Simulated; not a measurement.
# Charge states of Ag_Zn in ZnS

Ag on a Zn site (Ag_Zn) in ZnS (F4̄3m), in a supercell of 64 atoms, by r²SCAN. Formation energies are given with chemical potentials of the pure elements. For Zn that is the Zn-rich limit. Other conditions shift all charge states alike, by an amount that depends on the compounds of Ag too. The solid line is the lowest formation energy, dotted lines continue each charge state, and the slope is the charge.

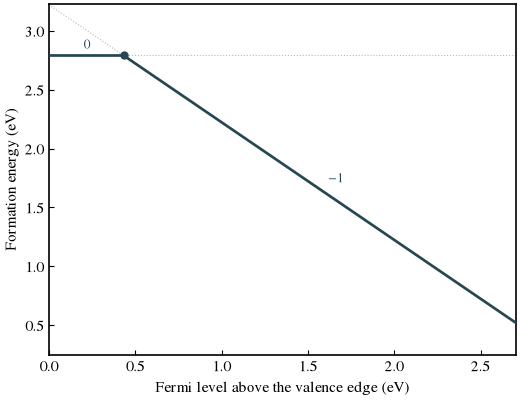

As the Fermi level rises through the gap, the lowest state goes 0 → −1. The transition level is ε(0/−1) = 0.43 eV above the valence edge.

Charge states from 0 to −1 were run. Charged states carry corrections for the periodic images and the potential's zero, of up to 0.10 eV. The gap is 2.70 eV in r²SCAN, as a rule still less than the measured one. The chemical potential of Ag is that of the pure element; where a compound with the host's elements holds it more firmly, the true limit is lower, which raises all these energies alike and leaves the levels alone.

Unless a measurement is named, the values are calculated.

Measured cost of this study's runs, whether or not they are used above, all on 4 threads of Arm Neoverse V1, shared host:

| run | level | formula | atoms | charge | k-mesh | cutoff | wall time |
| --- | --- | --- | --- | --- | --- | --- | --- |
| relaxation of atoms | r2SCAN, spin-polarised | Zn31AgS32 | 64 | 0 | 1×1×1 | 500 eV | 14 min |
| relaxation of atoms | r2SCAN | Zn31AgS32 | 64 | -1 | 1×1×1 | 500 eV | 1.7 min |
| SCF and bands | r2SCAN | ZnS | 8 | 0 | 2×2×2 | 500 eV | 13 s |
| SCF and fields at the nuclei, from a saved state | r2SCAN, spin-polarised | Zn31AgS32 | 64 | 0 | 2×2×2 | 500 eV | 16 min |
| SCF, from a saved state | r2SCAN | Zn31AgS32 | 64 | -1 | 2×2×2 | 500 eV | 5 min |
| SCF, from a saved state | r2SCAN, spin-polarised | Zn31AgS32 | 64 | 0 | 2×2×2 | 500 eV | 18 min |
| SCF and bands | r2SCAN | ZnS | 8 | 0 | 4×4×4 | 500 eV | 15 s |
| place-levels (post-processing) | r2SCAN | Zn31AgS32 | 64 | 0 | – | – | 0.23 s |

Each time is that of one step. Some steps read the files of earlier runs, which need not all be listed here.
